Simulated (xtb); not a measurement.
# C2H7GePSi (SMILES [SiH3]C#[C][GeH2][PH2]): a chain of runs

Wanted: a structure relaxation (GFN2-xTB), then vibrational wavenumbers, then vibrational wavenumbers (GFN2-xTB) of C2H7GePSi. 

The results are computed with xtb 6.7.1 later snapshot.

### 1 The structure to begin with

The species is C2H7GePSi (12 atoms), meant as a singlet with charge 0. As SMILES, `[SiH3]C#[C][GeH2][PH2]`. The shape comes from GFN2-xTB, which is rough for such elements, and wasn't checked as a minimum. This is one conformer, not always the lowest. The run starts from this shape.

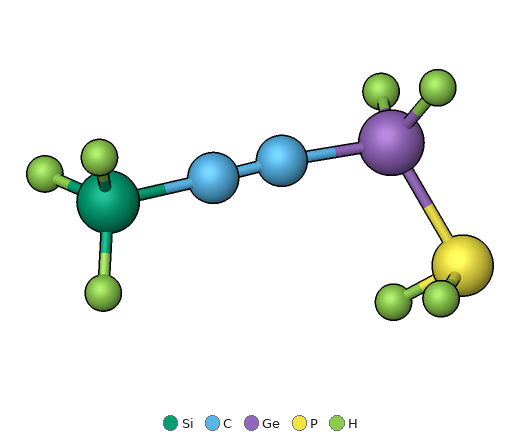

Viewed from a chosen angle; silicon teal, carbon blue, germanium purple, phosphorus yellow, hydrogen green.

### 2 A structure relaxation at GFN2-xTB (run 1)

struc.tmol

```
$coord
     -1.649163988961     -4.185195345470      3.298082313526  si
     -0.319987324683     -1.354121049123      1.731272589076  c
      0.571245310213      0.508166252173      0.741830887483  c
      1.856485842094      3.357703172758     -1.044016992072  ge
      0.556051912171      3.486110062926     -5.184747081829  p
     -3.392606414279     -3.341111377383      5.274471278227  h
      0.444595865341     -5.642230879340      4.370350711161  h
     -2.988186126348     -5.660296661092      1.373358461072  h
      1.033094375072      5.682841093758      0.383463225209  h
      4.697707967730      3.255563475722     -0.845746927076  h
     -1.929845010252      2.942681521267     -4.538970973261  h
      1.120607591903      0.949889733804     -5.559328594253  h
$end
```

The run is started by

```
$ xtb struc.tmol --gfn 2 -o vtight -P 1 | tee struc.out
```

The program printed:

```text
* xtb version 6.7.1
   ID    Z sym.   atoms
    1   14 si     1
    2    6 c      2, 3
    3   32 ge     4
    4   15 p      5
    5    1 h      6-12

           -------------------------------------------------
          |                Calculation Setup                |
           -------------------------------------------------

          program call               : xtb struc.tmol --gfn 2 -o vtight -P 1
          coordinate file            : struc.tmol
          omp threads                :                     1

           -------------------------------------------------
          |                 G F N 2 - x T B                 |
           -------------------------------------------------

      * Hamiltonian:
        H0-scaling (s, p, d)           1.850000    2.230000    2.230000
        zeta-weighting                 0.500000
      * Dispersion:
        s8                             2.700000
        a1                             0.520000
        a2                             5.000000
        s9                             5.000000
      * Repulsion:
        kExp                           1.500000    1.000000
        rExp                           1.000000
      * Coulomb:
        alpha                          2.000000
        third order                    shell-resolved
        anisotropic                    true
        a3                             3.000000
        a5                             4.000000
        cn-shift                       1.200000
        cn-exp                         4.000000
        max-rad                        5.000000

          ...................................................
          :                      SETUP                      :
          :.................................................:
          :  # basis functions                  45          :
          :  # atomic orbitals                  42          :
          :  # shells                           20          :
          :  # electrons                        28          :
          :  max. iterations                   250          :
          :  Hamiltonian                  GFN2-xTB          :
          :  restarted?                      false          :
          :  GBSA solvation                  false          :
          :  PC potential                    false          :
          :  electronic temp.          300.0000000     K    :
          :  accuracy                    1.0000000          :
          :  -> integral cutoff          0.2500000E+02      :
          :  -> integral neglect         0.1000000E-07      :
          :  -> SCF convergence          0.1000000E-05 Eh   :
          :  -> wf. convergence          0.1000000E-03 e    :
          :  Broyden damping             0.4000000          :
          :  net charge                          0          :
          :  unpaired electrons                  0          :
          ...................................................

 iter      E             dE          RMSdq      gap      omega  full diag
   1    -13.9944888 -0.139945E+02  0.795E+00    4.17       0.0  T
   2    -14.0119775 -0.174886E-01  0.572E+00    3.97       1.0  T
   3    -14.1118138 -0.998364E-01  0.338E+00    4.38       1.0  T
[... 9 lines of this table left out ...]
  13    -14.1431815 -0.413213E-09  0.321E-04    4.34      89.9  T

   *** convergence criteria satisfied after 13 iterations ***

         #    Occupation            Energy/Eh            Energy/eV
      -------------------------------------------------------------
         1        2.0000           -0.7173792             -19.5209
       ...           ...                  ...                  ...
         8        2.0000           -0.4405715             -11.9886
         9        2.0000           -0.4383421             -11.9279
        10        2.0000           -0.4332339             -11.7889
[... 8 lines of this table left out ...]
        19                         -0.1799073              -4.8955
       ...                                ...                  ...
        42                          1.2260741              33.3632
      -------------------------------------------------------------
                  HL-Gap            0.1595139 Eh            4.3406 eV
             Fermi-level           -0.3118395 Eh           -8.4856 eV

 SCC (total)                   0 d,  0 h,  0 min,  0.014 sec
 SCC setup                      ...        0 min,  0.000 sec (  0.908%)
 Dispersion                     ...        0 min,  0.000 sec (  0.497%)
 classical contributions        ...        0 min,  0.000 sec (  0.096%)
 integral evaluation            ...        0 min,  0.002 sec ( 12.011%)
 iterations                     ...        0 min,  0.008 sec ( 60.326%)
 molecular gradient             ...        0 min,  0.003 sec ( 25.249%)
 printout                       ...        0 min,  0.000 sec (  0.791%)

[... 3 lines left out ...]
         :: total energy             -13.948942605660 Eh    ::
[... 32 lines left out ...]
          :   energy convergence         0.1000000E-06 Eh   :
          :   grad. convergence          0.2000000E-03 Eh/α :
[... 26 lines left out ...]
 * total energy  :   -13.9489426 Eh     change       -0.3233147E-09 Eh
[... 18 lines left out ...]
 * total energy  :   -13.9489430 Eh     change       -0.3450246E-06 Eh
[... 18 lines left out ...]
 * total energy  :   -13.9489447 Eh     change       -0.1746002E-05 Eh
[... 18 lines left out ...]
 * total energy  :   -13.9489457 Eh     change       -0.1048696E-05 Eh
[... 18 lines left out ...]
 * total energy  :   -13.9489470 Eh     change       -0.1207910E-05 Eh
[... 18 lines left out ...]
 * total energy  :   -13.9489475 Eh     change       -0.5427643E-06 Eh
[... 18 lines left out ...]
 * total energy  :   -13.9489481 Eh     change       -0.6515597E-06 Eh
[... 17 lines left out ...]
 * total energy  :   -13.9489483 Eh     change       -0.1891845E-06 Eh
[... 17 lines left out ...]
 * total energy  :   -13.9489486 Eh     change       -0.2636790E-06 Eh
[... 17 lines left out ...]
 * total energy  :   -13.9489489 Eh     change       -0.2932514E-06 Eh
[... 16 lines left out ...]
 * total energy  :   -13.9489491 Eh     change       -0.1562867E-06 Eh
[... 16 lines left out ...]
 * total energy  :   -13.9489491 Eh     change       -0.9567213E-07 Eh
[... 4 lines left out ...]
   *** GEOMETRY OPTIMIZATION CONVERGED AFTER 12 ITERATIONS ***
[... 2 lines left out ...]
 total energy gain   :        -0.0000065 Eh       -0.0041 kcal/mol
[... 15 lines left out ...]
 final structure:
[... 38 lines left out ...]
          |                Final Singlepoint                |
[... 18 lines left out ...]
          :  -> SCF convergence          0.1000000E-05 Eh   :
          :  -> wf. convergence          0.1000000E-03 e    :
[... 10 lines left out ...]
   *** convergence criteria satisfied after 3 iterations ***
[... 16 lines left out ...]
 SCC (total)                   0 d,  0 h,  0 min,  0.008 sec
 SCC setup                      ...        0 min,  0.000 sec (  0.983%)
 Dispersion                     ...        0 min,  0.000 sec (  0.513%)
 classical contributions        ...        0 min,  0.000 sec (  0.154%)
 integral evaluation            ...        0 min,  0.002 sec ( 20.494%)
 iterations                     ...        0 min,  0.002 sec ( 30.693%)
 molecular gradient             ...        0 min,  0.003 sec ( 45.023%)
 printout                       ...        0 min,  0.000 sec (  1.899%)

         :::::::::::::::::::::::::::::::::::::::::::::::::::::
         ::                     SUMMARY                     ::
         :::::::::::::::::::::::::::::::::::::::::::::::::::::
         :: total energy             -13.948949146302 Eh    ::
         :: gradient norm              0.000061061175 Eh/a0 ::
         :: HOMO-LUMO gap              4.342435811397 eV    ::
         ::.................................................::
         :: SCC energy               -14.143044852038 Eh    ::
         :: -> isotropic ES            0.009750025960 Eh    ::
         :: -> anisotropic ES          0.001865417454 Eh    ::
         :: -> anisotropic XC          0.010613274277 Eh    ::
         :: -> dispersion             -0.008507647177 Eh    ::
         :: repulsion energy           0.194095705736 Eh    ::
         :: add. restraining           0.000000000000 Eh    ::
         :: total charge              -0.000000000000 e     ::
         :::::::::::::::::::::::::::::::::::::::::::::::::::::

           -------------------------------------------------
          |                Property Printout                |
           -------------------------------------------------

    * Orbital Energies and Occupations

         #    Occupation            Energy/Eh            Energy/eV
      -------------------------------------------------------------
         1        2.0000           -0.7173340             -19.5197
         2        2.0000           -0.6606526             -17.9773
         3        2.0000           -0.6195472             -16.8587
[... 21 lines of this table left out ...]
        25                         -0.0331298              -0.9015
       ...                                ...                  ...
        42                          1.2255541              33.3490
      -------------------------------------------------------------
                  HL-Gap            0.1595816 Eh            4.3424 eV
             Fermi-level           -0.3117810 Eh           -8.4840 eV

     #   Z          covCN         q      C6AA      α(0)
     1  14          3.635     0.453    98.821    19.067
     2   6          1.863    -0.129    34.766     9.524
     3   6          1.877    -0.072    33.089     9.291
[... 8 lines of this table left out ...]
    12   1          0.977     0.050     2.308     2.374

 Mol. C6AA /au·bohr⁶  :       3754.412296
 Mol. C8AA /au·bohr⁸  :     172148.641890
 Mol. α(0) /au        :        106.228574

Wiberg/Mayer (AO) data.
largest (>0.10) Wiberg bond orders for each atom

 ---------------------------------------------------------------------------
     #   Z sym  total        # sym  WBO       # sym  WBO       # sym  WBO
 ---------------------------------------------------------------------------
     1  14      3.682 --     2      0.926     7      0.894     6      0.894
                             8      0.893
     2   6      3.937 --     3      2.815     1      0.926
     3   6      3.955 --     2      2.815     4      0.922
     4  32      3.720 --     5      0.971     3      0.922    10      0.836
                             9      0.836
     5  15      3.094 --     4      0.971    11      0.956    12      0.956
     6   1      0.988 --     1      0.894
     7   1      0.988 --     1      0.894
[... 4 lines of this table left out ...]
    12   1      0.997 --     5      0.956
 ---------------------------------------------------------------------------

Topologies differ in total number of bonds
Writing topology from bond orders to xtbtopo.mol

molecular dipole:
                 x           y           z       tot (Debye)
 q only:       -0.174      -0.290       0.049
   full:       -0.293      -0.502       0.110       1.502
molecular quadrupole (traceless):
                xx          xy          yy          xz          yz          zz
 q only:       -0.186       0.142       0.103      -0.072      -0.283       0.084
  q+dip:        0.379       0.719       1.396      -0.813      -0.247      -1.774
   full:        1.315      -0.346       0.260      -0.054       1.516      -1.576

           -------------------------------------------------
          |                Geometry Summary                 |
           -------------------------------------------------

      molecular mass/u    :      162.7638679
   center of mass at/Å    :        0.3499596       0.7210589      -0.3710118
  moments of inertia/u·Å² :        0.1085050E+03   0.7811602E+03   0.8738600E+03
rotational constants/cm⁻¹ :        0.1553627E+00   0.2158025E-01   0.1929100E-01

 * 9 selected distances

     #   Z          #   Z                                           value/Å
     2   6          3   6                                         1.2116283 (min)
     4  32          5  15                                         2.2979989 (max)
     1  14          6   1                                         1.4644561
     1  14          7   1                                         1.4643415
     1  14          8   1                                         1.4658772
     4  32          9   1                                         1.5081177
     4  32         10   1                                         1.5081177
     5  15         11   1                                         1.3891845
     5  15         12   1                                         1.3891853

 * 5 distinct bonds (by element types)

   Z      Z             #   av. dist./Å        max./Å        min./Å
   6 C    6 C           1     1.2116283     1.2116283     1.2116283
   1 H   14 Si          3     1.4648916     1.4658772     1.4643415
   1 H   15 P           2     1.3891849     1.3891853     1.3891845
   1 H   32 Ge          2     1.5081177     1.5081177     1.5081177
  15 P   32 Ge          1     2.2979989     2.2979989     2.2979989

optimized geometry written to: xtbopt.tmol

           -------------------------------------------------
          | TOTAL ENERGY              -13.948949146302 Eh   |
          | GRADIENT NORM               0.000061061175 Eh/α |
          | HOMO-LUMO GAP               4.342435811397 eV   |
           -------------------------------------------------

------------------------------------------------------------------------
------------------------------------------------------------------------
 total:
 * wall-time:     0 d,  0 h,  0 min,  0.150 sec
 *  cpu-time:     0 d,  0 h,  0 min,  0.150 sec
 * ratio c/w:     0.996 speedup
 SCF:
 * wall-time:     0 d,  0 h,  0 min,  0.014 sec
 *  cpu-time:     0 d,  0 h,  0 min,  0.014 sec
 * ratio c/w:     0.998 speedup
 ANC optimizer:
 * wall-time:     0 d,  0 h,  0 min,  0.125 sec
 *  cpu-time:     0 d,  0 h,  0 min,  0.124 sec
 * ratio c/w:     0.995 speedup
```

Standard error:

```text
normal termination of xtb
```

Wall time 0.17 s (1 thread of Arm Neoverse N1, shared host).

Steps, from the record of the run:

```
step  energy from the first frame kept (eV)
   0                                 0.0000
   1                                 0.0000
   2                                -0.0001
   3                                -0.0001
   4                                -0.0001
   5                                -0.0001
   6                                -0.0002
   7                                -0.0002
   8                                -0.0002
   9                                -0.0002
  10                                -0.0002
  11                                -0.0002
```

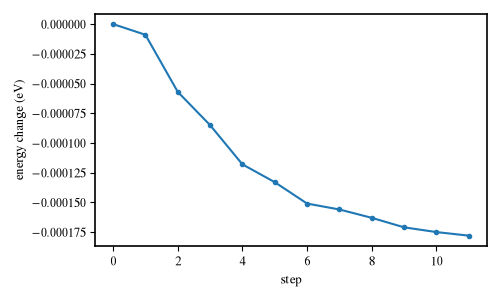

Energy along the run.

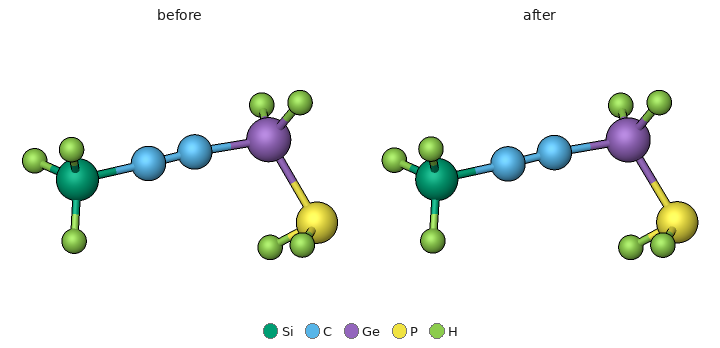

Before and after, at one scale.

After the run. Bond lengths: Si1–C2 1.851 Å, C2–C3 1.212 Å, C3–Ge4 1.905 Å, Ge4–P5 2.298 Å, Si1–H6 1.464 Å, Si1–H7 1.464 Å, Si1–H8 1.466 Å, Ge4–H9 1.508 Å, Ge4–H10 1.508 Å, P5–H11 1.389 Å, P5–H12 1.389 Å. Some angles: Si1–C2–C3 178.7°, C2–C3–Ge4 176.3°, C3–Ge4–P5 113.3°, C2–Si1–H6 108.1°, C2–Si1–H7 108.2°, C2–Si1–H8 107.8°, C3–Ge4–H9 107.0°, C3–Ge4–H10 107.0°, P5–Ge4–H9 111.4°, P5–Ge4–H10 111.4°.

[end of part 1 of 2]
